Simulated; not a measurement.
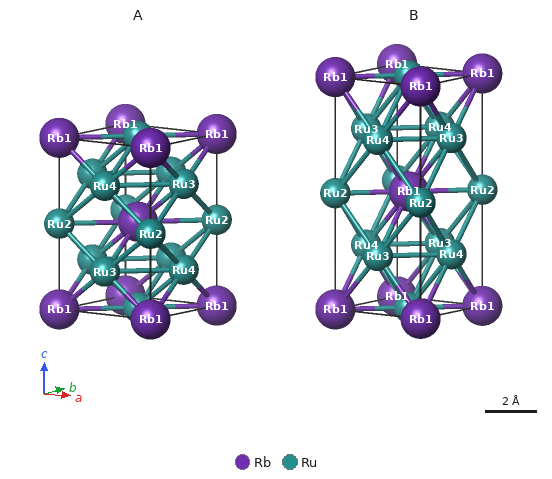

Two geometries of solid RbRu₃ (built on the TiAl3 (D0_22)_139 type) (coarse preliminary run), drawn at one scale. One is the start of a relaxation, the other its converged end. A ball-and-stick model of the conventional cell (2 times the calculation's cell), seen from a free direction. Lengths and directions refer to the drawn axes.

Theory: DFT PBE, scalar-relativistic, plane waves, PAW. Settings: plane-wave cutoff 420 eV; k-point mesh 6 × 6 × 6; occupations gaussian; smearing width 0.1 eV; no spin polarisation; cell and atoms relaxed; force threshold 0.04 eV/Å; at most 70 steps.

Question: Which one is relaxed?

Answer: Structure A is the relaxed one. Case: TiAl3 (D0_22) type (I4/mmm, No. 139). After 7 accepted moves (8 points after the start) the energy has fallen by 305 meV per atom. All forces vanish by symmetry, so only the cell relaxes. The pressure goes from −11.68 to 0.06 GPa. At 1 point the geometry stayed and the basis and grid were re-selected for the new cell (energy shift of 0.2 meV per atom at most each time). The atoms keep their places relative to the cell (all moves are under 0.005 Å). Cell: a = b 4.158 → 4.451 Å (+7.1 %), c 9.288 → 6.858 Å (−26.2 %). Volume −15.4 %. Among the contacts that change: Rb1–Ru2 4.644 → 3.429 Å, Rb1–Ru3 3.117 → 2.810 Å, Ru2–Ru3 3.117 → 2.810 Å, Ru3–Ru4 2.940 → 3.148 Å. The space group stays I4/mmm (No. 139). The run took 24 s on 1 thread of Intel(R) Xeon(R) 6975P-C (Granite Rapids) (shared host), peak memory 0.42 GiB.
